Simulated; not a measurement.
# Molecular dynamics, with input and output: CH7FOSi

The run: molecular dynamics of CH7FOSi. Method and program: RKS PBE0-D4/def2-SVP.

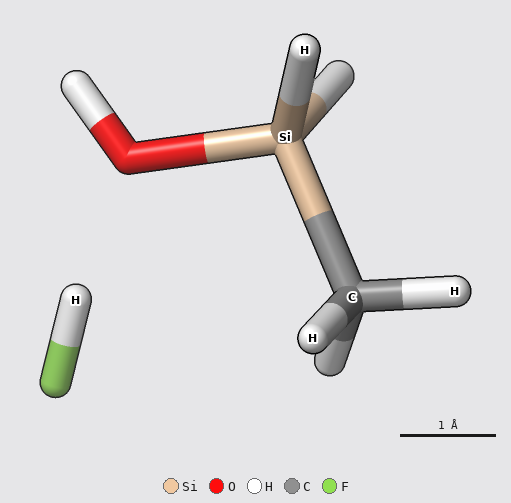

**Figure 1.** The input geometry (stick view, seen at a tilt). Bond lengths as drawn: C–H 1.09 Å, C–Si 1.85 Å, F–H 0.94 Å, H–O 0.96 Å, H–Si 1.49 Å and O–Si 1.67 Å.

### Input
```yaml
crystal:
  periodic: [false, false, false]
  atoms:
    - {symbol: Si, position_ang: [-0.114458, -0.513013, -0.865773]}
    - {symbol: O, position_ang: [1.075592, 0.650716, -0.687114]}
    - {symbol: H, position_ang: [0.503715, -1.747603, -1.420060]}
    - {symbol: H, position_ang: [-1.130246, -0.026486, -1.837952]}
    - {symbol: C, position_ang: [-0.825955, -0.771992, 0.820923]}
    - {symbol: H, position_ang: [0.996203, 1.700039, 0.595348]}
    - {symbol: F, position_ang: [0.858569, 2.252412, 1.346368]}
    - {symbol: H, position_ang: [1.558157, 0.932756, -1.465738]}
    - {symbol: H, position_ang: [-0.067638, -1.154958, 1.507218]}
    - {symbol: H, position_ang: [-1.648277, -1.490638, 0.780889]}
    - {symbol: H, position_ang: [-1.205560, 0.168766, 1.225791]}
basis:
  gaussian: {orbitals: def2-SVP}
hamiltonian: {xc: pbe0, dispersion: d4}
md: {n_steps: 30, timestep: 0.5, temperature: 200, ensemble: nvt, seed: 121, initial_velocities: maxwell_boltzmann}
```

Run as:
```bash
dft run in.yaml --threads 4 --pin off --events-out ev --progress --plain --max-ram 9574MiB
```

### Log
```
Error: YAML parse error: error: line 18 column 62: unknown variant `nvt`, expected one of nve, nve_milne, nvt_langevin, nvt_nose_hoover, npt_langevin
  --> <input>:18:62
   |
16 |   gaussian: {orbitals: def2-SVP}
17 | hamiltonian: {xc: pbe0, dispersion: d4}
18 | md: {n_steps: 30, timestep: 0.5, temperature: 200, ensemble: nvt, seed: 121, initial_velocities: maxwell_boltzmann}
   |                                                              ^ unknown variant `nvt`, expected one of nve, nve_milne, nvt_langevin, nvt_nose_hoover, npt_langevin
```

### What the run reported

```tsv
quantity	value
outcome	refused by the program
hardware	4 threads of Arm Neoverse V1, 23 GiB of memory available, shared host
```

### What went wrong

The input was spoiled on purpose: unknown ensemble. The program refused the input: “YAML parse error: error: line 18 column 62: unknown variant `nvt`, expected one of nve, nve_milne, nvt_langevin, nvt_nose_hoover, npt_langevin --> <input>:18:62 | 16 | gaussian: {orbitals: def2-SVP} 17 | hamiltonian: {xc: pbe0, dispersion: d4} 18 | md: {n_steps: 30, timestep: 0.5, temperature: 200, ensemble: nvt, …”

Time and hardware: the run behind this (11 atoms in its input) lasted 0.05 s of wall time on 4 threads of Arm Neoverse V1. The machine was shared, so the time is rough. The program was a development build.
